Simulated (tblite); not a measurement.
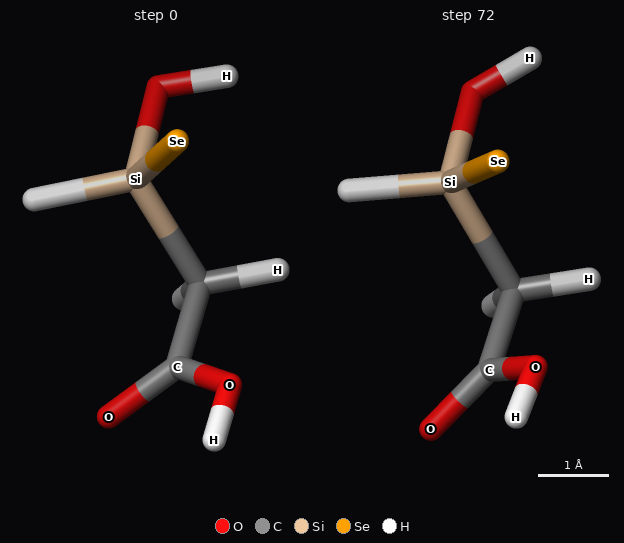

The structure of C₂H₅O₃SeSi (multiplicity 2) before (left) and after (right) a relaxation, at one scale.

Style: stick. Shown from a free direction.

The calculation used GFN2-xTB geometry optimisation, gas phase in tblite. 

**What changed between the two?**

Over 72 geometry steps the energy falls by 15.5 kcal/mol. An H atom moves most after the best rigid fit: 0.36 Å. By element the largest moves are H 0.36 Å, Se 0.32 Å, O 0.28 Å, C 0.12 Å, Si 0.06 Å. Near-neighbour distances that change, for instance: O–Si 1.711 → 1.619 Å, C–Si 1.859 → 1.919 Å, H–O 1.017 → 0.969 Å, C–O 1.248 → 1.202 Å. Among the angles between lasting bonds that change: Si–O–H 104.4° → 124.4°, C–O–H 120.3° → 110.8°, O–C–C 119.0° → 111.3°.

Time and hardware: the GFN2-xTB geometry optimisation behind this (12 atoms in its input) took 0.48 s of wall time on one thread of Arm Neoverse V1, with a peak memory of 0.17 GiB. The host was shared with other jobs, which can slow a run.
